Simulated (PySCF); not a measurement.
**C₅H₁₀O (SMILES CCCCC=O): density, localisation and related maps**

Input file:

```
{"job": {"kind": "nmr", "xc": "PBE0", "basis": "pcSseg-1"}, "charge": 0, "multiplicity": 1}
C     -2.380080     0.280036    -0.206234
C     -1.125472    -0.301359     0.425041
C      0.155812     0.196945    -0.227317
C      1.414491    -0.380987     0.390168
C      2.690905     0.127645    -0.214953
O      2.751956     0.941187    -1.097538
H     -2.387830     1.379618    -0.136749
H     -3.292248    -0.091610     0.284367
H     -2.445592     0.019382    -1.274741
H     -1.104883    -0.057519     1.502390
H     -1.159317    -1.404294     0.370612
H      0.145640    -0.036971    -1.305504
H      0.203476     1.297678    -0.173506
H      1.469352    -0.174081     1.476629
H      1.436468    -1.485574     0.322979
H      3.627323    -0.310100     0.223403
```

Run with:

```sh
OMP_NUM_THREADS=1 python probes_run.py task.json out
```

Geometry: PBE0-D3(BJ)/def2-SVP.

Method: PBE0/pcSseg-1, SCF density, gas phase, non-relativistic in PySCF.

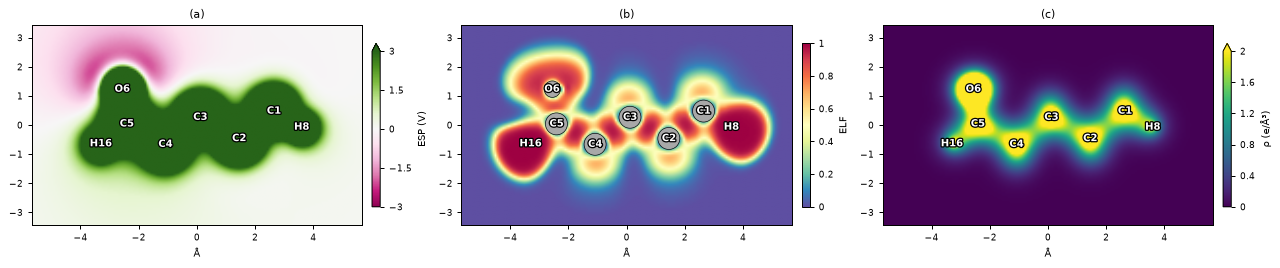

Figure 1. (a) molecular electrostatic potential; (b) electron localisation function; (c) total electron density on the plane of atoms C3, C4 and C5. Grey discs cover the atomic cores in the ELF map.

**Read the bonding off the picture.**

- The plane passes through C, O and H nuclei.
- C–O (1.20 Å): ρ at the midpoint is about 3.3 e/Å³; the ELF peaks at about 0.85 between the atoms (a multiple bond).
- C–C (1.50 Å): ρ is about 1.8 e/Å³ halfway; the ELF peaks at about 0.95 between the atoms; a covalent bond.
- C–H (1.10 Å): ρ at the midpoint is about 1.9 e/Å³; the ELF climbs to about 1 towards the hydrogen, as it does in any bond to H; a covalent bond by its length.
- The ELF also peaks beside O6, away from the bonds: lone-pair regions.
- In this plane, outside the dense part of the molecule, the potential is most negative (−2.1 V) near O6.

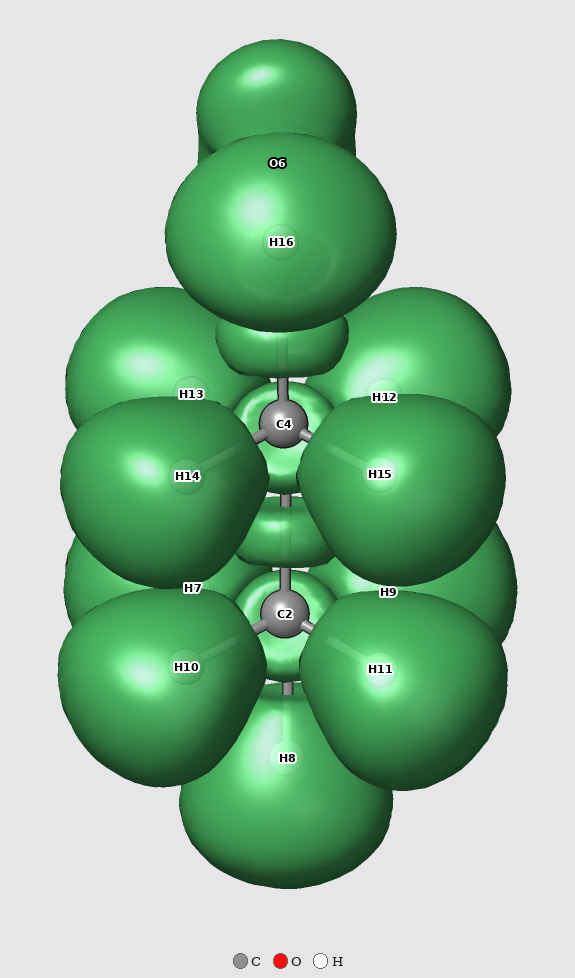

Figure 2. Isosurface of the ELF at 0.75 (green), seen at an oblique angle. Only the valence region is drawn (cores and ρ < 0.01 e/Å³ removed).

**Identify the bonds, lone pairs and shells in this picture.**

The surface consists of four regions between bonded C–C atoms (shared pairs), ten regions around hydrogen nuclei and one region on O in which the atom's valence shell and bonds are merged.

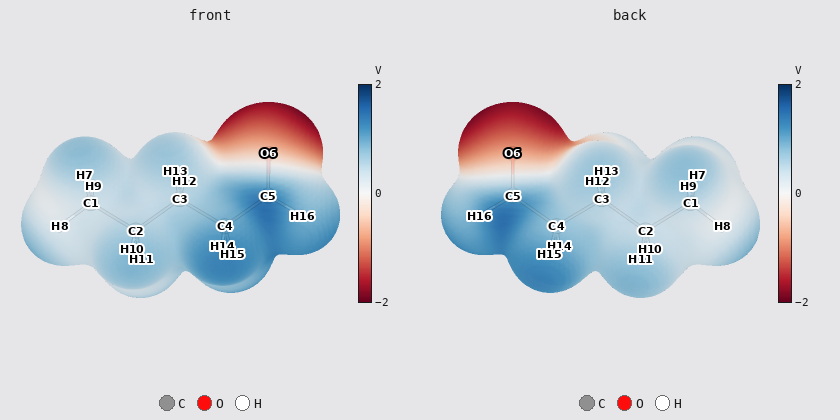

Figure 3. The molecular electrostatic potential painted on the density surface at 0.004 e/bohr³, seen from the front and from behind; red is negative and blue positive.

**Where is the surface potential most negative and most positive?**

The most negative region (about −1.9 V) lies over O6, the most positive (about +1.5 V) over the π face of C5. O6 is a likely acceptor of a hydrogen bond.

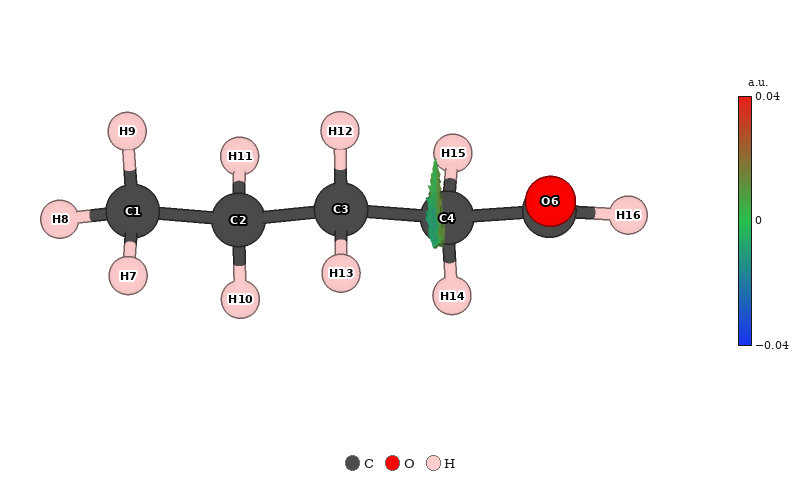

Figure 4. Non-covalent interaction (NCI) plot: the surface where the reduced density gradient is 0.5, for densities under 0.05 a.u., coloured by sign(λ₂)ρ; seen from one side.

**Which non-covalent interactions does the plot reveal?**

Between C3 and H13 on one side and O6 and C5 on the other: a weak contact (green).

The PBE0/pcSseg-1 NMR shielding run behind this (16 atoms in its input) took 15 s (wall time) on one thread of Intel Xeon 6975P-C, with a peak memory of 0.88 GiB. The host was shared, so the time is rough.
